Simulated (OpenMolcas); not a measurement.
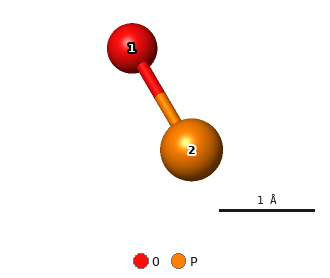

**Figure 1.** The structure as given in the input (ball-and-stick view, seen at an oblique angle; atoms are numbered from 1 in the order of the input).

Run report: PO, excited-state calculation (part 1 of 3)

PO (Phosphorus monoxide), multiplicity 2, computed with CASPT2/ANO-RCC-VDZP, DKH2 (OpenMolcas 26.06).

The geometry comes from this level: PBE0-D4/def2-TZVP.

Input
```
* OP CASPT2
&GATEWAY
Coord
2
bohr
O      0.00000000     0.00000000    -0.01785791
P      0.00000000     0.00000000     2.76757950
Basis = ANO-RCC-VDZP
Group = NoSym
RICD
&SEWARD
&RASSCF
FileOrb = $CurrDir/step2.RasOrb
Spin = 2
Nactel = 11 0 0
Inactive = 6
Ras2 = 8
CIRoot = 3 3 1
OrbListing = Nothing
OrbAppear = Compact
&CASPT2
Multistate = all
Imaginary = 0.2
&RASSI
NrOfJobIphs = 1 all
IphNames
JOBMIX
EJob
```

Launch command:
```bash
export MOLCAS_MEM=1860
pymolcas step3.inp > step3.log
```

Log
```
--- Start Module: gateway ---

                                              &GATEWAY

                       available to each process: 1.9 GB of memory, 1 thread

++    Symmetry information:
      ---------------------

                    Character Table for C1

                             E
                    a        1  x, y, xy, Rz, z, xz, Ry, yz, Rx, I
--

++    Basis set information:
      ----------------------

      Basis set label: O.ANO-RCC...3S2P1D.

      Electronic valence basis set:
      ------------------
      Associated Effective Charge   8.000000 au
      Associated Actual Charge      8.000000 au
      Nuclear Model: Point charge

      Shell  nPrim  nBasis  Cartesian Spherical Contaminant
         s      14       3        X
         p       9       2        X
         d       4       1                 X

      Basis set label: P.ANO-RCC...4S3P1D.

      Electronic valence basis set:
      ------------------
      Associated Effective Charge  15.000000 au
      Associated Actual Charge     15.000000 au
      Nuclear Model: Point charge

      Shell  nPrim  nBasis  Cartesian Spherical Contaminant
         s      17       4        X
         p      12       3        X
         d       5       1                 X
--

++    Molecular structure info:
      -------------------------

                    ************************************************
                    **** Cartesian Coordinates / bohr, angstrom ****
                    ************************************************

     Center  Label                x              y              z                     x              y              z
        1      O1               0.000000       0.000000      -0.017858              0.000000       0.000000      -0.009450
        2      P2               0.000000       0.000000       2.767580              0.000000       0.000000       1.464540
--

            Nuclear Potential Energy             43.08120497 au

--- Stop Module: gateway /rc=_RC_ALL_IS_WELL_ ---
--- Module gateway spent 1 second ---

--- Start Module: seward ---

                                              &SEWARD

                       available to each process: 1.9 GB of memory, 1 thread

               SEWARD will generate:
                  Multipole Moment integrals up to order  2
                  Kinetic Energy integrals
                  Nuclear Attraction integrals (point charge)
                  One-Electron Hamiltonian integrals
                  Velocity integrals
                  Relativistic Douglas-Kroll-Hess integrals:
                    - Parametrization         : EXP
                    - DKH order of Hamiltonian: 2
                    - DKH order of Properties : 0
                         - multipole moment operators
                         - electric potential operators
                         - contact operators
                  Orbital angular momentum around (  0.0000   0.0000   1.8190 )
                  Velocity quadrupole around (  0.0000   0.0000   1.8190 )
                  Atomic mean-field integrals
                  RI decomposed two-electron repulsion integrals stored Cholesky style
                   - acCD auxiliary basis
                   - CD Threshold:   1.00E-04

                   Integrals are discarded if absolute value <: 1.00E-14
                   Integral cutoff threshold is set to       <: 1.00E-16

            Nuclear Potential Energy             43.08120497 au

      Basis set specifications :
      Symmetry species         a
      Basis functions           32

--- Stop Module: seward /rc=_RC_ALL_IS_WELL_ ---
--- Module seward spent 1 second ---

--- Start Module: rasscf ---

                                              &RASSCF

                       available to each process: 1.9 GB of memory, 1 thread

      Header of the ONEINT file:
      --------------------------

      OrdInt status: non-squared

      Cartesian coordinates in angstrom:
      -----------------------------------------------------
      No.  Label        X            Y            Z
      -----------------------------------------------------
       1   O1         0.00000000   0.00000000  -0.00945000
       2   P2         0.00000000   0.00000000   1.46454000
      -----------------------------------------------------
      Nuclear repulsion energy =   43.08120497

++    Wave function specifications:
      -----------------------------

      Number of closed shell electrons          12
      Number of electrons in active shells      11
      Max number of holes in RAS1 space          0
      Max nr of electrons in RAS3 space          0
      Number of inactive orbitals                6
      Number of active orbitals                  8
      Number of secondary orbitals              18
      Spin quantum number                      0.5
      State symmetry                             1
--

++    Orbital specifications:
      -----------------------

      Symmetry species                           1
                                                 a
      Frozen orbitals                            0
      Inactive orbitals                          6
      Active orbitals                            8
      RAS1 orbitals                              0
      RAS2 orbitals                              8
      RAS3 orbitals                              0
      Secondary orbitals                        18
      Deleted orbitals                           0
      Number of basis functions                 32
--

++    CI expansion specifications:
      ----------------------------

      Number of CSFs                          1008
      Number of determinants                  1568
      Number of root(s) required                 3
      Root chosen for geometry opt.              3
      CI roots used                              1     2     3
      weights                                0.333 0.333 0.333
      highest root included in the CI            3
      max. size of the explicit Hamiltonian    200
--

++    Optimization specifications:
      ----------------------------

      RASSCF algorithm: LK RI/DF
      Maximum number of macro iterations       200
      Maximum number of SX iterations          100
      Threshold for RASSCF energy            1.000E-08
      Threshold for max MO rotation          1.000E-01
      Threshold for max BLB element          1.000E-04
      Level shift parameter                  5.000E-01
      Make Quasi-Newton update
--

      The MO-coefficients are taken from the file:
      step2.RasOrb
      Title: RASSCF average (pseudo-natural) orbitals

      Total molecular charge    0.00

      ************************************************************************************************************************
      *                                            Wave function control section                                             *
      ************************************************************************************************************************

                                         RASSCF iterations: Energy and convergence statistics
                                         ----------------------------------------------------

          iter iter root      energy       change     param      element    value   shift minimum  type update hh:mm:ss
 Nr of preliminary CI iterations:   5
        1   1    5    0  -416.48424370    0.00E+00  -2.35E-04    9  23 1 -1.30E-04*  0.10   0.00    SX    NO    0:00:00
        2   1    5    0  -416.48424375   -4.92E-08* -5.76E-05   11  26 1  3.31E-05   0.10   0.00    SX    NO    0:00:00
        3   1    4    0  -416.48424375   -3.39E-09  -1.92E-05    9  25 1  1.02E-05   0.10   0.00    SX    NO    0:00:00
        4   6    5    0  -416.48424636   -2.61E-06*  1.81E-04    9  23 1  9.90E-05   0.10   0.00    SX    NO    0:00:00
        5   3    5    0  -416.48424640   -3.46E-08*  1.23E-04   12  23 1  2.90E-05   0.10   1.43    QN   YES    0:00:00
        6   3    4    0  -416.48424640   -5.37E-09  -3.73E-05    2  28 1  7.04E-06   0.10   1.08    QN   YES    0:00:00
      Convergence after  6 iterations
        7   1    4    0  -416.48424640   -2.13E-10  -3.73E-05    8  26 1  1.99E-06   0.10   1.08    QN   YES    0:00:00

      ************************************************************************************************************************
                                                      Wave function printout:
                       occupation of active orbitals, and spin coupling of open shells (u,d: Spin up or down)
      ************************************************************************************************************************

      Note: transformation to natural orbitals
      has been made, which may change the order of the CSFs.

      printout of CI-coefficients larger than  0.05 for root  1
      energy=    -416.547366
      conf/sym  11111111     Coeff  Weight
             1  22222u00   0.95827 0.91827
            19  22220u02   0.05836 0.00341
            22  222u2du0  -0.08448 0.00714
            24  222u2ud0   0.07515 0.00565
            41  222uduud   0.05273 0.00278
            44  222uuudd   0.06296 0.00396
            74  22u2u20d  -0.05718 0.00327
           162  22202u20   0.13821 0.01910
           181  22ud22u0  -0.09208 0.00848
           302  20222u20   0.05062 0.00256
           361  22uu22d0  -0.09837 0.00968

      printout of CI-coefficients larger than  0.05 for root  2
      energy=    -416.545325
      conf/sym  11111111     Coeff  Weight
             3  222220u0   0.96057 0.92269
            20  222200u2   0.05847 0.00342
            45  222uu02d   0.05694 0.00324
            57  22u22du0  -0.07870 0.00619
            76  22u2duud   0.05291 0.00280
            77  22u2udud  -0.06633 0.00440
           182  22ud2u20   0.09078 0.00824
           241  220222u0  -0.14023 0.01966
           362  22uu2d20  -0.09753 0.00951

      printout of CI-coefficients larger than  0.05 for root  3
      energy=    -416.360049
      conf/sym  11111111     Coeff  Weight
             1  22222u00   0.07152 0.00512
            22  222u2du0   0.79823 0.63717
            24  222u2ud0   0.06449 0.00416
            52  222u0du2  -0.05608 0.00315
            56  22u22200  -0.53612 0.28742
            61  22u22020   0.11275 0.01271
           162  22202u20  -0.10120 0.01024
           181  22ud22u0   0.10237 0.01048
           361  22uu22d0  -0.10852 0.01178

      Natural orbitals and occupation numbers for root  1
      sym 1:   1.998903   1.988831   1.973761   1.922270   1.970478   1.025521   0.091287   0.028947

      Natural orbitals and occupation numbers for root  2
      sym 1:   1.998916   1.988893   1.922899   1.973132   1.970325   0.090730   1.026127   0.028979

      Natural orbitals and occupation numbers for root  3
      sym 1:   1.999250   1.992609   1.674425   1.324335   1.980980   1.298493   0.709521   0.020386

      ************************************************************************************************************************
      *                                                    Final results                                                     *
      ************************************************************************************************************************

++    Final optimization conditions:
      ------------------------------

      Average CI energy                            -416.48424640
      RASSCF energy for state  3                   -416.36004858
      Super-CI energy                                -0.00000000
      RASSCF energy change                            0.00000000
      Max change in MO coefficients               4.513E-05
      Max non-diagonal density matrix element    -3.730E-05
      Maximum BLB matrix element                  1.986E-06
      (orbital pair   8,  26 in symmetry   1)
      Norm of electronic gradient            7.320E-02
--

      Final state energy(ies):
      ------------------------

::    RASSCF root number  1 Total energy:   -416.54736610
::    RASSCF root number  2 Total energy:   -416.54532453
::    RASSCF root number  3 Total energy:   -416.36004858
      Von Neumann Entropy (Root   1) =  0.88956

      Mulliken population analysis for root number:  1
      -----------------------------------------------

++    Molecular charges:
      ------------------

      Mulliken charges per centre
      ---------------------------

                O1      P2
      Total    8.2943 14.7057

      N-E     -0.2943  0.2943

      Total electronic charge=   23.000000

      Total            charge=   -0.000000
--

      Expectation values of various properties for root number:  1
      -----------------------------------------------------------

++    Molecular properties:
      ---------------------

      Charge (e):
                      =   -0.0000
      Dipole Moment (debye):
      Origin of the operator (angstrom)=    0.0000    0.0000    0.9626
                   X= -2.7935E-14               Y= -7.2587E-14               Z=  1.8063E+00           Total=  1.8063E+00
      Quadrupole Moment (debye*angstrom):
      Origin of the operator (angstrom)=    0.0000    0.0000    0.9626
                  XX= -1.7796E+01              XY=  1.3494E+00              XZ=  8.6609E-13              YY= -1.8246E+01
                  YZ=  8.6548E-13              ZZ= -1.8897E+01
      In traceless form (debye*angstrom)
                  XX=  7.7591E-01              XY=  2.0241E+00              XZ=  1.2991E-12              YY=  1.0029E-01
                  YZ=  1.2982E-12              ZZ= -8.7620E-01
--

      Mulliken spin population analysis for root number:  1
      ---------------------------------------------------

++    Molecular charges:
      ------------------

      Mulliken spin population per centre
      ---------------------------

                O1      P2
      Total    0.1842  0.8158

      Total electronic spin=    1.000000
--

      LoProp population analysis for root number:  1
      -----------------------------------------------

++    LoProp analysis:
      ----------------

++    Static properties:
      ------------------

      LoProp Charges per center

                   O1       P2
      Nuclear      8.0000  15.0000
      Electronic  -8.5004 -14.4996

      Total       -0.5004   0.5004
--

      Natural Bond Order analysis for root number:  1
```

Cost: the OpenMolcas run behind this (2 atoms in its input) took 8.7 s on one thread of AMD EPYC 7R43 (Zen 3). The host was shared with other jobs, which can slow a run.
